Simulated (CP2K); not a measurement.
# CH3CuOSi (Cu(CO)(SiH3)): GFN2-xTB

Aim: the energy change on altering one bond length of CH3CuOSi (Cu(CO)(SiH3)) at GFN2-xTB, from 2 runs. 

The results are computed with CP2K 2026.2.

1 further run of the same task is left out (it didn't finish).

### 1 The molecule

The species is CH3CuOSi (7 atoms), meant as a singlet with charge 0. As SMILES, `[O+]#[C-]->[Cu][SiH3]`. The shape comes from GFN2-xTB, which is rough for such elements, and wasn't checked as a minimum.

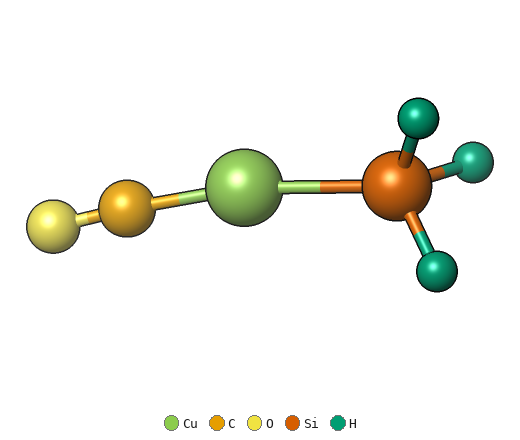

Viewed from a chosen angle; copper green, carbon amber, oxygen yellow, silicon orange, hydrogen teal.

### 2 Energy and forces at GFN2-xTB

molecule.inp reads:

```
&GLOBAL
  PROJECT_NAME molecule
  RUN_TYPE ENERGY_FORCE
  PRINT_LEVEL MEDIUM
&END GLOBAL
&FORCE_EVAL
  METHOD QUICKSTEP
  &DFT
    CHARGE 0
    MULTIPLICITY 1
    ! Quickstep
    &QS
      METHOD XTB
      EPS_DEFAULT 1.0E-10
      &XTB
        GFN_TYPE TBLITE
        &TBLITE
          METHOD GFN2
        &END TBLITE
        CHECK_ATOMIC_CHARGES F
      &END XTB
    &END QS
    ! no periodic images
    &POISSON
      PERIODIC NONE
      POISSON_SOLVER ANALYTIC
    &END POISSON
    ! SCF settings
    &SCF
      SCF_GUESS ATOMIC
      EPS_SCF 1.0E-06
      MAX_SCF 150
      ADDED_MOS 8
      &DIAGONALIZATION
        ALGORITHM STANDARD
      &END DIAGONALIZATION
      &MIXING
        METHOD DIRECT_P_MIXING
        ALPHA 0.4
      &END MIXING
      &SMEAR ON
        METHOD FERMI_DIRAC
        ELECTRONIC_TEMPERATURE [K] 300
      &END SMEAR
    &END SCF
    &PRINT
      &MOMENTS
        PERIODIC F
        REFERENCE COM
        MAX_MOMENT 1
      &END MOMENTS
      &MO ON
        ENERGIES T
        OCCUPATION_NUMBERS T
        NDIGITS 6
        &EACH
          QS_SCF 0
        &END EACH
        ADD_LAST NUMERIC
      &END MO
      &HIRSHFELD OFF
      &END HIRSHFELD
    &END PRINT
  &END DFT
  ! atoms, cell and kinds
  &SUBSYS
    ! box in angstrom
    &CELL
      ABC [angstrom] 12.2 12.2 16
      PERIODIC NONE
    &END CELL
    &COORD
      Cu     5.951570     6.453465     8.082380
      C      5.886700     6.292875     9.869680
      O      5.825270     6.122655    10.992920
      Si     5.932430     6.296665     5.746850
      H      7.193540     6.609915     5.030760
      H      5.006460     7.189475     5.007080
      H      5.598250     5.010525     5.094220
    &END COORD
  &END SUBSYS
  ! extra output
  &PRINT
    &FORCES ON
    &END FORCES
  &END PRINT
&END FORCE_EVAL
```

Started as:

```console
$ OMP_NUM_THREADS=1 cp2k.psmp molecule.inp > molecule.out
```

Log:

```text
CP2K| version string:                                       CP2K version 2026.2
[...]
 GLOBAL| Method name                                                        CP2K
[...]
 GLOBAL| Run type                                                   ENERGY_FORCE
[...]
                             - Atoms:                                          7
[...]
                             - Spherical basis functions:                     29
[...]
 Number of electrons:                                                         28
[...]
  *** SCF run converged in    23 steps ***
[...]
  Fermi energy:                                                -0.33902712594153
[...]
 TB_DIPOLE| Moment [Debye]          0.00289997       0.14346041       3.48318146
 TB_DIPOLE| Derivative [a.u.]       0.00000000       0.00000000       0.00000000
[...]
 ENERGY| Total FORCE_EVAL ( QS ) energy [hartree]            -13.298172382377853
 FORCES| Atomic forces [hartree/bohr]
 FORCES|   Atom     x               y               z               |f|
 FORCES|      1 -3.91287445E-04 -1.37714202E-03  5.62357944E-04   1.53813928E-03
 FORCES|      2  8.63936065E-04  2.73086777E-03 -9.01876895E-03   9.46267498E-03
 FORCES|      3 -5.75336318E-04 -1.77336109E-03  6.67834251E-03   6.93369167E-03
 FORCES|      4 -3.99396795E-05  2.36295533E-04  3.62341978E-03   3.63133608E-03
 FORCES|      5  8.45939150E-04  2.17330049E-04 -7.62116218E-04   1.15916631E-03
 FORCES|      6 -5.58307696E-04  5.67294025E-04 -7.15127050E-04   1.07001715E-03
 FORCES|      7 -1.45004076E-04 -6.01284273E-04 -3.68108021E-04   7.19772515E-04
 FORCES| Sum    -2.11419424E-18  4.22838847E-18  6.34800372E-17
 FORCES| Total atomic force                                       6.36558262E-17
[...]
```

Wall time 0.44 s (1 thread of Arm Neoverse N1, shared host); peak memory 0.14 GiB.

### 3 The distorted shape

calc.inp reads:

```
&GLOBAL
  PROJECT calc
  RUN_TYPE ENERGY_FORCE
  PRINT_LEVEL MEDIUM
&END GLOBAL

&FORCE_EVAL
  METHOD QS
  &DFT
    CHARGE 0
    MULTIPLICITY 1
    &QS
      METHOD XTB
      EPS_DEFAULT 1.0E-10
      &XTB
        GFN_TYPE TBLITE
        &TBLITE
          METHOD GFN2
        &END TBLITE
        CHECK_ATOMIC_CHARGES F
      &END XTB
    &END QS
    ! isolated system
    &POISSON
      PERIODIC NONE
      POISSON_SOLVER ANALYTIC
    &END POISSON
    ! SCF settings
    &SCF
      SCF_GUESS ATOMIC
      EPS_SCF 1.0E-06
      MAX_SCF 150
      ADDED_MOS 8
      &DIAGONALIZATION
        ALGORITHM STANDARD
      &END DIAGONALIZATION
      &MIXING
        METHOD DIRECT_P_MIXING
        ALPHA 0.4
      &END MIXING
      &SMEAR ON
        METHOD FERMI_DIRAC
        ELECTRONIC_TEMPERATURE [K] 300
      &END SMEAR
    &END SCF
    ! extra output
    &PRINT
      &MOMENTS
        PERIODIC F
        REFERENCE COM
        MAX_MOMENT 1
      &END MOMENTS
      &MO ON
        ENERGIES T
        OCCUPATION_NUMBERS T
        NDIGITS 6
        &EACH
          QS_SCF 0
        &END EACH
        ADD_LAST NUMERIC
      &END MO
      &HIRSHFELD OFF
      &END HIRSHFELD
    &END PRINT
  &END DFT
  ! atoms, cell and kinds
  &SUBSYS
    &CELL
      ABC [angstrom] 13.1 13.1 16.7
      PERIODIC NONE
    &END CELL
    &COORD
      Cu     6.864559     6.457056     8.802268
      C      6.799689     6.296466    10.589568
      O      6.738260     6.126246    11.712808
      Si     6.845420     6.300256     6.466738
      H      8.106530     6.613506     5.750648
      H      4.993470     8.085884     4.987192
      H      6.511239     5.014116     5.814108
    &END COORD
  &END SUBSYS
  ! extra output
  &PRINT
    &FORCES ON
    &END FORCES
  &END PRINT
&END FORCE_EVAL
```

Started as:

```console
$ OMP_NUM_THREADS=1 cp2k.psmp -i calc.inp -o calc.out
```

Log:

```text
CP2K| version string:                                       CP2K version 2026.2
[...]
 GLOBAL| Method name                                                        CP2K
[...]
 GLOBAL| Run type                                                   ENERGY_FORCE
[...]
                             - Atoms:                                          7
[...]
                             - Spherical basis functions:                     29
[...]
 Number of electrons:                                                         28
[...]
  *** SCF run converged in    52 steps ***
[...]
  Fermi energy:                                                -0.32303782938075
[...]
 TB_DIPOLE| Moment [Debye]          2.83884872      -2.67482221       4.14442321
 TB_DIPOLE| Derivative [a.u.]       0.00000000       0.00000000       0.00000000
[...]
 ENERGY| Total FORCE_EVAL ( QS ) energy [hartree]            -13.202343218687455
 FORCES| Atomic forces [hartree/bohr]
 FORCES|   Atom     x               y               z               |f|
 FORCES|      1 -9.97259646E-03  4.98350478E-03 -2.07468057E-02   2.35524509E-02
 FORCES|      2  4.22027055E-03  2.36798032E-03 -1.25529250E-02   1.34533989E-02
 FORCES|      3 -1.79855020E-03 -3.31334540E-03  2.24433156E-02   2.27577559E-02
 FORCES|      4  1.09801467E-03  2.77680295E-03  9.84657773E-03   1.02893811E-02
 FORCES|      5 -3.78676138E-03  3.23840440E-03 -6.20260055E-03   7.95607180E-03
 FORCES|      6  1.44843014E-02 -1.38915215E-02  1.23964985E-02   2.35890342E-02
 FORCES|      7 -4.24467855E-03  3.83817446E-03 -5.18406062E-03   7.72161665E-03
 FORCES| Sum     5.55111512E-17  7.37257477E-18 -3.45209972E-16
 FORCES| Total atomic force                                       3.49722415E-16
[...]
```

It took 0.5 s on 1 thread of Arm Neoverse N1, shared host; peak memory 0.14 GiB.

### 4 Results

At GFN2-xTB:

| quantity | value |
| --- | --- |
| first shape: total energy | -13.29817 Eh |
| first shape: dipole moment (from atomic charges alone) | 3.49 D |
| first shape: HOMO energy | -9.70 eV |
| first shape: LUMO energy | -8.74 eV |
| first shape: HOMO–LUMO gap | 0.97 eV |
| first shape: largest force on an atom | 0.487 eV/Å |
| distorted shape: total energy | -13.20234 Eh |
| distorted shape: dipole moment (from atomic charges alone) | 5.69 D |
| distorted shape: HOMO energy | -8.89 eV |
| distorted shape: LUMO energy | -8.68 eV |
| distorted shape: HOMO–LUMO gap | 0.21 eV |
| distorted shape: largest force on an atom | 1.213 eV/Å |
| energy change with the Si4–H6 bond stretched from 1.484 to 2.968 Å | 2.608 eV |

**Reading.** One bond (distorted shape) is far stretched, which a spin-restricted single reference describes badly. With the Si4–H6 bond stretched from 1.484 to 2.968 Å the energy rises by 2.61 eV (60 kcal/mol). The first shape isn't relaxed at this level, so the change isn't measured from a minimum. A restricted reference can't describe the breaking bond well at this length. The largest force (first shape) is 0.49 eV/Å: the shape isn't a stationary point for this species at this level. The dipole (first shape) comes from point charges on the atoms alone, without atomic dipoles, so it is partial. The dipole (distorted shape) comes from point charges on the atoms alone, without atomic dipoles, so it is partial.
